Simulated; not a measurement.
**Run report: GdCd, single-point calculation**

The run: single-point calculation of GdCd (Pm-3m, 2 atoms in the cell). Method and program: DFT, LDA, dispersion d4, plane waves, PAW, Ueff = 6 eV on Gd f, spin-polarised.

The structure was built on a prototype by a generator; it need not be a known phase. Figures and captions count atoms from 1; the log counts them from 0 in places.

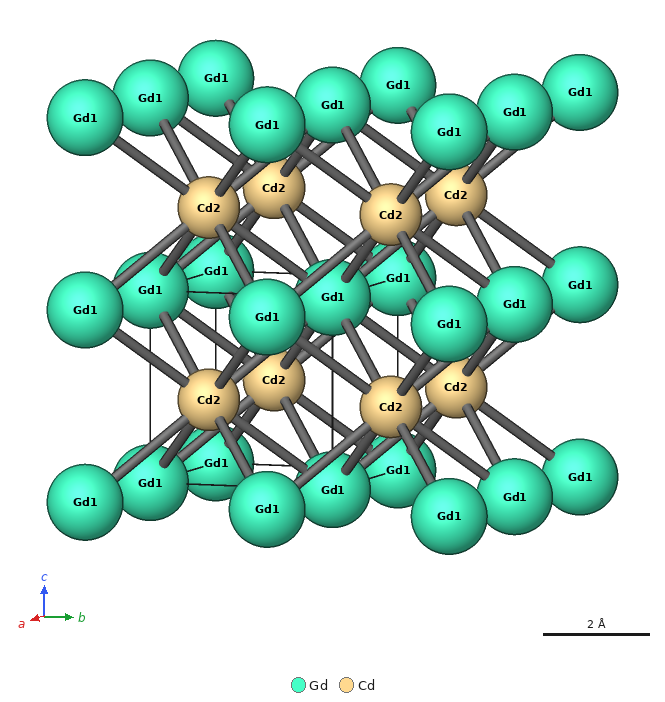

Fig. 1: The input geometry (ball-and-stick view of the cell of the calculation, repeated 2 × 2 × 2, seen slightly off an axis; atoms are numbered from 1 in the order of the input). An atom can appear more than once, as a periodic image. Near neighbours in the periodic cell (some may lie outside the picture): Gd has 8 Cd at 3.17 Å; Cd has 8 Gd at 3.17 Å.

Input
```yaml
crystal:
  lattice:
    - [3.6607305968, 0.0, 0.0]
    - [0.0, 3.6607305968, 0.0]
    - [0.0, 0.0, 3.6607305968]
  atoms:
    - { symbol: Gd, position: [0.0, 0.0, 0.0], spin: 7.0 }
    - { symbol: Cd, position: [0.5, 0.5, 0.5] }
basis:
  ecutwfc: 420
  ecutrho_ratio: 4
kpoints:
  mp_grid: { grid: [8, 8, 8] }
hamiltonian:
  xc: lda
  hubbard: { sites: [{ species: Gd, l: f, u_eff: 6.0 }] }
  dispersion: d4
scf:
  occupations: { method: gaussian, width: 0.05 }
output:
  forces: true
  stress: true
  write_density: true
  write_potential: true
  elf: true
  volumetric_format: npy
magnetization:
  spin_polarized: true
accuracy: low
```

Machine: 4 threads of Intel Xeon (Sapphire Rapids), 32 GiB of memory available, shared host.

Command:
```bash
dft run input.yaml --threads 4 --pin off --max-ram 9216MiB --backend cpu --events-out ev --progress --plain --runs-dir out
```

The program's output
```
Warning: the engine holds no damping parameters fitted to this dispersion correction and functional, so the run takes those fitted to pbe (hamiltonian.dispersion, under Limitations)
Gd: projections on atomic orbitals take those of the free atom [Kr 4d10] 4f7 5s2 5p6 5d1 6s2, of charge +0.00 (hamiltonian.pseudopotentials.projection_atoms); the dataset's partial waves leave at most 2.5e-4 of an orbital's norm unspanned inside its sphere
Cd: projections on atomic orbitals take those of the free atom [Ar 3d10] 4s2 4p6 4d10 5s2, of charge +0.00 (hamiltonian.pseudopotentials.projection_atoms); the dataset's partial waves leave at most 1.3e-5 of an orbital's norm unspanned inside its sphere
Engine: dft, x86_64-unknown-linux-gnu
Pseudopotentials: kind: paw
Pseudopotential: Gd, paw, valence charge 18, recommended cutoff 420 eV (normal), Gd.paw
Pseudopotential: Cd, paw, valence charge 20, recommended cutoff 420 eV (normal), Cd.paw
Functional definition: SPW92
  exchange = slater_x
  correlation = pw_c
Crystal: 2 atoms, lattice volume = 49.057 Å³
Basis set: ecut = 420 eV, 949 PW (Γ)
Bands: 27, of which v1, the nominal top of the filled ones, is band 19 counted from 1 (18 counted from 0)
Symmetry: 48 space group operations
Space group: Pm-3m (ITA 221), of the structure as read, at distance tolerance 3.7e-5 Å
Magnetic group: BNS 221.92 (UNI 1594), of the structure as read, at distance tolerance 3.7e-5 Å
k-points: 35 of 512
Non-local potential: Gd, projectors of the file, l = 0: 3, l = 1: 2, l = 2: 2, l = 3: 3
Non-local potential: Cd, projectors of the file, l = 0: 3, l = 1: 2, l = 2: 2, l = 3: 1
PAW form: soft (Blöchl's): semilocal exchange-correlation on the pseudo side does not see the compensation charge
PAW frozen core: Gd, regenerated for the run's functional, and the local potential with it (the file was generated under x = pbe(κ = 0.804, μ = 0.2195149727645171), c = pbe(β = 0.06672455060314922))
PAW frozen core: Cd, regenerated for the run's functional, and the local potential with it (the file was generated under x = pbe(κ = 0.804, μ = 0.2195149727645171), c = pbe(β = 0.06672455060314922))
PAW one-centre angular grid: Gd, 590 points (default); XC on 64 Gauss nodes
PAW one-centre angular grid: Cd, 590 points (default); XC on 64 Gauss nodes
Initial density: superposition of atomic densities (chi_scale 0.1, normalization cell)
Starting moments: Σ|m| = 7 μB on 1 of 2 sites
Initial wavefunctions: pseudopotential atomic-orbital guess
Functional: x = slater, c = lda
SCF iter   1: F=—  HF=-17245.355480 eV  |F-HF|=—  |Δ(HF+E_count)|=         —  Δρ=4.56e-2 (↑2.40e-2 ↓4.56e-2)  dr2=1.39e0  dr2_m=2.87e-1  M=7.449 μB ∫|m|=7.451 μB  β_m=0.30  ethr=3.10e-3  ⟨swp⟩=5.0  Hψ=6650  notcnv=0
Mixer restart at iter 1: flushing history
preconditioner: auto → Kerker (q_TF=auto, 2.615 Å⁻¹)  [metal: Δε(μ)=0.027 eV  Ē_g=11.975 eV  σ=0.050 eV  W_gap=0.29  n_scr=18 (ndim 8)  ℏωp=28.1 eV  f_vac=0.000  D(μ)=3.19/eV (n_scr^D=26)]
spin=Collinear: Kerker preconditioning applied to the charge; magnetization (m = ρ↑ − ρ↓) channel mixes plain (no charge-response kernel on spin).
SCF iter   2: F=—  HF=-17245.500888 eV  |F-HF|=—  |Δ(HF+E_count)|=   1.45e-1  Δρ=3.59e-2 (↑1.57e-2 ↓3.59e-2)  dr2=6.51e-1  dr2_m=2.03e-1  M=7.497 μB ∫|m|=7.499 μB  β_m=0.64  ethr=3.10e-3  ⟨swp⟩=2.0  Hψ=2914  notcnv=0  defer=42
SCF iter   3: F=—  HF=-17246.049343 eV  |F-HF|=—  |Δ(HF+E_count)|=   5.48e-1  Δρ=3.44e-3 (↑2.97e-3 ↓3.44e-3)  dr2=2.00e-2  dr2_m=8.30e-4  M=7.673 μB ∫|m|=7.675 μB  β_m=0.66  ethr=1.71e-3  ⟨swp⟩=2.5  Hψ=3946  notcnv=0  defer=52
SCF iter   4: F=—  HF=-17246.039225 eV  |F-HF|=—  |Δ(HF+E_count)|=   1.01e-2  Δρ=1.75e-3 (↑1.75e-3 ↓1.38e-3)  dr2=3.52e-3  dr2_m=3.54e-4  M=7.694 μB ∫|m|=7.695 μB  β_m=0.83  ethr=5.27e-5  ⟨swp⟩=2.3  Hψ=4050  notcnv=0  defer=52
SCF iter   5: F=—  HF=-17246.042338 eV  |F-HF|=—  |Δ(HF+E_count)|=   3.11e-3  Δρ=1.03e-3 (↑1.03e-3 ↓6.48e-4)  dr2=8.60e-4  dr2_m=9.41e-5  M=7.709 μB ∫|m|=7.711 μB  β_m=0.76  ethr=9.27e-6  ⟨swp⟩=2.0  Hψ=3350  notcnv=0  defer=52
SCF iter   6: F=—  HF=-17246.042024 eV  |F-HF|=—  |Δ(HF+E_count)|=   3.13e-4  Δρ=2.82e-4 (↑2.82e-4 ↓2.12e-4)  dr2=1.06e-4  dr2_m=6.43e-6  M=7.715 μB ∫|m|=7.716 μB  β_m=0.88  ethr=2.26e-6  ⟨swp⟩=2.2  Hψ=3324  notcnv=0  defer=52
SCF iter   7: F=—  HF=-17246.042002 eV  |F-HF|=—  |Δ(HF+E_count)|=   2.24e-5  Δρ=1.17e-4 (↑5.40e-5 ↓1.17e-4)  dr2=1.46e-5  dr2_m=1.12e-6  M=7.717 μB ∫|m|=7.719 μB  β_m=0.93  ethr=2.78e-7  ⟨swp⟩=2.3  Hψ=3076  notcnv=0  defer=52
SCF iter   8: F=—  HF=-17246.042004 eV  |F-HF|=—  |Δ(HF+E_count)|=   2.09e-6  Δρ=2.32e-5 (↑1.94e-5 ↓2.32e-5)  dr2=1.42e-6  dr2_m=5.79e-9  M=7.717 μB ∫|m|=7.718 μB  β_m=0.96  ethr=3.84e-8  ⟨swp⟩=2.0  Hψ=2961  notcnv=0  defer=52
SCF iter   9: F=—  HF=-17246.042004 eV  |F-HF|=—  |Δ(HF+E_count)|=   2.57e-7  Δρ=5.98e-6 (↑4.37e-6 ↓5.98e-6)  dr2=1.04e-8  dr2_m=9.63e-9  M=7.717 μB ∫|m|=7.718 μB  β_m=0.98  ethr=3.74e-9  ⟨swp⟩=2.0  Hψ=2802  notcnv=0  defer=52
SCF iter  10: F=-17246.042004 eV  HF=-17246.042004 eV  |F-HF|=3.33e-9  |Δ(HF+E_count)|=   3.03e-8  Δρ=2.38e-6 (↑2.20e-6 ↓2.38e-6)  dr2=4.13e-9  dr2_m=8.04e-10  M=7.717 μB ∫|m|=7.718 μB  ethr=2.75e-11  ⟨swp⟩=8.5  Hψ=11469  notcnv=0
SCF 1 converged in 10 iterations: F = -17246.042004 eV  dr2 = 4.13e-9
  greatest PAW one-centre occupation: 1.000 electrons in one spin orbital (limit 2), on the Cd atom at site 1 (counted from 0), in its partial waves of l = 0
```

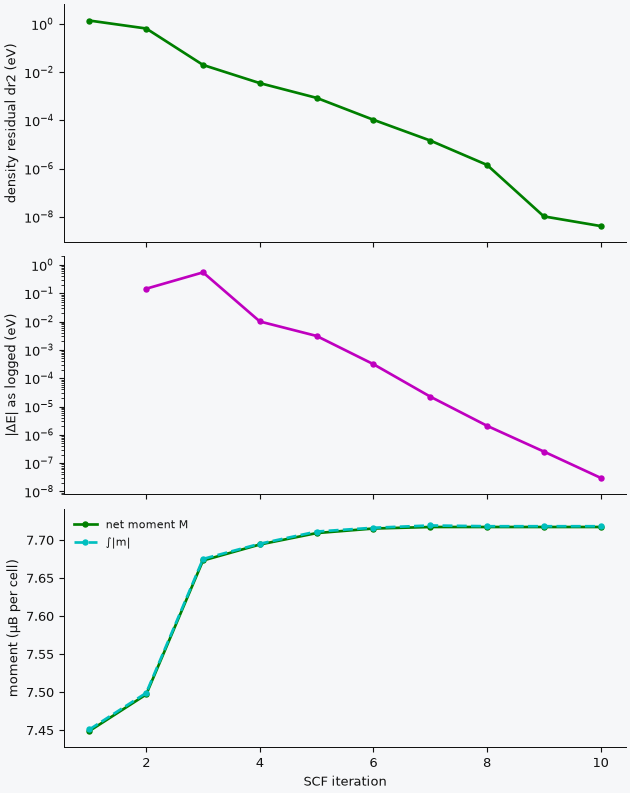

Fig. 2: Convergence of the self-consistent field: density residual dr2, size of the energy change and magnetic moment against the SCF iteration. The residual falls at every step. The net moment goes from 7.4 to 7.7 μB per cell.

```
SCF converged after 10 iterations
Magnetization: 7.7166 μB (22.8583 up, 15.1417 down)
Absolute magnetization: 7.7194 μB (∫|ρ↑−ρ↓|, with the PAW one-centre terms)
Spin contamination: 0.0106 ħ² per cell (⟨S²⟩ above its minimum at these occupations)
Per-site moments (μB) at R_I (Å): [(7.306849495953073, 1.3077428484614049), (0.05762707255305768, 1.3077428484614049)]
Free energy (F): -17246.042004 eV
Harris-Foulkes:  -17246.042004 eV  (|F-HF|=3.33e-9)
Internal energy: -17246.039765 eV  (E = F + TS)
E sigma→0 (E₀):  -17246.040885 eV
Entropy (-TS):   -0.002238 eV (-1.119 meV/atom)
Fermi energy:    14.505176 eV
--- Per-component energies (eV) ---
  E_band       = -406.274915
  E_kinetic    = 913.192782
  E_local      = -4925.086062  (includes V_loc(G=0)·N_el)
  E_nonlocal   = 329.586757
  E_hartree    = 2209.180339
  E_xc         = -409.859221
  E_vxc        = -477.771112  (∫ρ·V_xc dr)
  E_hubbard    = 0.045554  (on-site DFT+U / exact-exchange correction)
  E_vhub       = -20.937261  (the Hubbard potential's part of the band-sum identity)
  E_paw        = -10188.646756  (= ΣΔE_a)
  E_vpaw       = -643.624601  (= ΣTr[D̂ρ^β])
  E_aug_tail   = 0.000010  (compensation charges beyond the density's cutoff)
  E_ewald      = -5175.752050
  E_disp       = -0.746721  (pairwise vdW)
  E_core_change = 2.045602  (= ΣΔE_core)
  E_smearing   = -0.002238  (= −TS)
  E_closure    = -0.000000  (closes the sum)
  Σ components = -17246.042004   (vs F -17246.042004, Δ=0.00e0)
--- Forces (eV/Å), atoms counted from 1 ---
  atom   1  Gd    -0.00000000     0.00000000     0.00000000
  atom   2  Cd     0.00000000     0.00000000     0.00000000
  max |Σ_I F_I| component: 8.41e-30 eV/Å
--- Stress (GPa, compression-positive) ---
       -2.325207       0.000000       0.000000
        0.000000      -2.325207       0.000000
        0.000000       0.000000      -2.325207
  P = ⅓ Tr σ = -2.3252 GPa (-23.252 kbar)
--- Band table (eV; the first three rows and the last of 70) ---
  k-point 0 ↑: bands = ["-87.9300", "-49.0485", "-49.0485", "-49.0485", "-30.8747", "-8.1304", "-8.1304", "-8.1304", "5.6649", "5.6649", "6.0083", "6.0083", "6.0083", "6.3607", "6.3607", "6.3607", "6.3805", "6.3805", "6.3805", "6.3993", "7.3340", "14.1643", "14.1643", "18.4382", "18.4382", "18.4382", "19.4160"]
  k-point 1 ↑: bands = ["-87.9300", "-49.0488", "-49.0485", "-49.0485", "-30.8721", "-8.1843", "-8.1265", "-8.1265", "5.6611", "5.7176", "5.9799", "5.9799", "5.9834", "6.3695", "6.3695", "6.3716", "6.3772", "6.4026", "6.4026", "6.4304", "7.5780", "14.1553", "14.1752", "17.4602", "17.4602", "18.4231", "18.6647"]
  k-point 2 ↑: bands = ["-87.9300", "-49.0495", "-49.0484", "-49.0484", "-30.8658", "-8.3118", "-8.1173", "-8.1173", "5.6519", "5.8440", "5.9220", "5.9220", "5.9342", "6.3508", "6.3863", "6.3863", "6.4172", "6.4497", "6.4497", "6.4944", "8.2789", "13.6479", "14.2026", "16.3983", "16.3983", "18.1584", "18.3865"]
  k-point 34 ↓: bands = ["-87.9171", "-49.0378", "-49.0378", "-49.0378", "-27.7575", "-6.0980", "-6.0980", "-6.0980", "5.9205", "5.9205", "5.9205", "6.3017", "6.3017", "12.8567", "12.8567", "12.8567", "14.3664", "17.4218", "17.4218", "17.4218", "17.5245", "17.5245", "17.5245", "17.8610", "20.9639", "20.9639", "20.9639"]
Occupation matrices written to [file]
```

File rho_z.tsv
```
# z_ang	rho[e/angstrom^3]	rho_spin[e/angstrom^3]
# format = dft-planar-average/11
# lattice	3.660730597	0.000000000	0.000000000
# lattice	0.000000000	3.660730597	0.000000000
# lattice	0.000000000	0.000000000	3.660730597
# sites	2
# site	64	0.000000000	0.000000000	0.000000000
# site	48	1.830365298	1.830365298	1.830365298
0.000000	1.187169e0	7.111326e-1
0.146429	1.121742e0	6.359822e-1
0.292858	9.446015e-1	4.533360e-1
0.439288	7.118955e-1	2.566996e-1
0.585717	4.962069e-1	1.186344e-1
0.732146	3.476084e-1	5.098105e-2
0.878575	2.785231e-1	2.600288e-2
1.025005	2.894905e-1	1.702304e-2
1.171434	3.984797e-1	1.285694e-2
1.317863	6.302533e-1	1.064596e-2
1.464292	9.706357e-1	9.571170e-3
1.610721	1.331071e0	9.365696e-3
1.757151	1.568470e0	9.576504e-3
1.903580	1.568470e0	9.576504e-3
2.050009	1.331071e0	9.365696e-3
2.196438	9.706357e-1	9.571170e-3
2.342868	6.302533e-1	1.064596e-2
2.489297	3.984797e-1	1.285694e-2
2.635726	2.894905e-1	1.702304e-2
2.782155	2.785231e-1	2.600288e-2
2.928584	3.476084e-1	5.098105e-2
3.075014	4.962069e-1	1.186344e-1
3.221443	7.118955e-1	2.566996e-1
3.367872	9.446015e-1	4.533360e-1
3.514301	1.121742e0	6.359822e-1
```

File v_z.tsv
```
# z_ang	v_es[eV]	v_tot_up[eV]	v_tot_dn[eV]
# format = dft-planar-average/11
# xc	lda
# density_cutoff_ev	1680
# datasets	Gd=:simpson_from_first_knot:soft:shift=-1950392	Cd=:simpson_from_first_knot:soft:shift=-2331302
# lattice	3.660730597	0.000000000	0.000000000
# lattice	0.000000000	3.660730597	0.000000000
# lattice	0.000000000	0.000000000	3.660730597
# sites	2
# site	64	0.000000000	0.000000000	0.000000000
# site	48	1.830365298	1.830365298	1.830365298
0.000000	4.222035e0	-8.141702e0	-7.518372e0
0.146429	4.495591e0	-7.775819e0	-7.165604e0
0.292858	5.271652e0	-6.723150e0	-6.148808e0
0.439288	6.456187e0	-5.108022e0	-4.583723e0
0.585717	7.923616e0	-3.145648e0	-2.677521e0
0.732146	9.463416e0	-1.171051e0	-7.617860e-1
0.878575	1.061136e1	2.393612e-1	5.899289e-1
1.025005	1.105832e1	7.143599e-1	1.013906e0
1.171434	1.093083e1	3.878905e-1	6.510464e-1
1.317863	1.055126e1	-3.451785e-1	-1.043461e-1
1.464292	1.012234e1	-1.184045e0	-9.569357e-1
1.610721	9.722433e0	-1.947681e0	-1.729178e0
1.757151	9.468971e0	-2.417296e0	-2.203009e0
1.903580	9.468971e0	-2.417296e0	-2.203009e0
2.050009	9.722433e0	-1.947681e0	-1.729178e0
2.196438	1.012234e1	-1.184045e0	-9.569357e-1
2.342868	1.055126e1	-3.451785e-1	-1.043461e-1
2.489297	1.093083e1	3.878905e-1	6.510464e-1
2.635726	1.105832e1	7.143599e-1	1.013906e0
2.782155	1.061136e1	2.393612e-1	5.899289e-1
2.928584	9.463416e0	-1.171051e0	-7.617860e-1
3.075014	7.923616e0	-3.145648e0	-2.677521e0
3.221443	6.456187e0	-5.108022e0	-4.583723e0
3.367872	5.271652e0	-6.723150e0	-6.148808e0
3.514301	4.495591e0	-7.775819e0	-7.165604e0
```

Results in brief

| quantity | value |
| --- | --- |
| outcome | converged |
| space group (tolerance 0.01 Å) | Pm-3m (221) |
| electrons treated | 38 |
| free energy | −17246.0420 eV |
| Fermi energy | 14.505 eV |
| net moment of the cell | 7.72 μB |
| integrated absolute moment | 7.72 μB |
| pressure | −2.33 GPa |
| largest force (length of the vector) | under 0.001 eV/Å |
| wall time | 3.1 s (CPU time 9.1 s) |
| peak memory | 0.48 GiB |

Settings chosen away from the usual ones: hamiltonian.dispersion = "d4", accuracy = "low". These settings are looser than, or depart from, a standard set-up, so the numbers are not reference values for this system. Notes on the run: the dispersion correction has no parameters fitted for this combination and takes those fitted for PBE. The input asks for low accuracy. DFT+U on an f shell has many self-consistent states, and spin–orbit coupling is left out here.
